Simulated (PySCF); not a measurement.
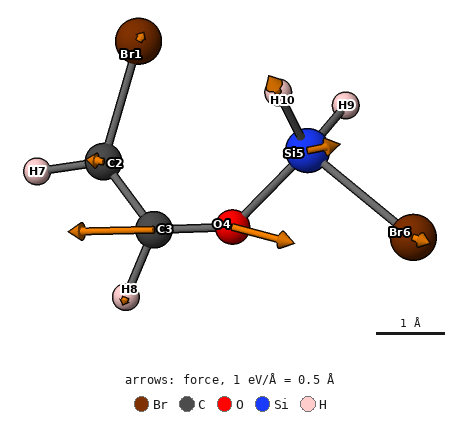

Starting geometry of C2H4Br2OSi with the computed forces as orange arrows. A ball-and-stick model, seen at a tilt.

The start comes from GFN2-xTB. Its atoms were then displaced at random by about 0.01 Å.

These are results of PBE0-D3(BJ)/def2-SVP geometry optimisation, gas phase in PySCF, not measurements. 

Q: Is this structure relaxed? If not, where do the atoms go?

A: It isn't relaxed: the largest force vector, on C3, is 2.87 eV/Å. The final displacements follow the starting forces only in part (cosine between the two patterns 0.46). The atom that moves furthest after the best rigid fit is Br6 (0.13 Å). Largest moves by element: Br 0.13 Å, C 0.06 Å, Si 0.06 Å, H 0.05 Å, O 0.03 Å. Near-neighbour distances that change, for instance: Br1–Si5 3.264 → 3.335 Å, C3–O4 1.275 → 1.332 Å, Si5–H10 1.442 → 1.481 Å, O4–Si5 1.645 → 1.677 Å. Among the angles between lasting bonds that change: O4–Si5–Br6 99.8° → 103.6°. Over 9 geometry steps the energy falls by 15.5 kJ/mol.

The PBE0-D3(BJ)/def2-SVP geometry optimisation behind this (10 atoms in its input) took 2 min of wall time on one thread of Arm Neoverse V2, with a peak memory of 0.6 GiB. The host was shared with other jobs.
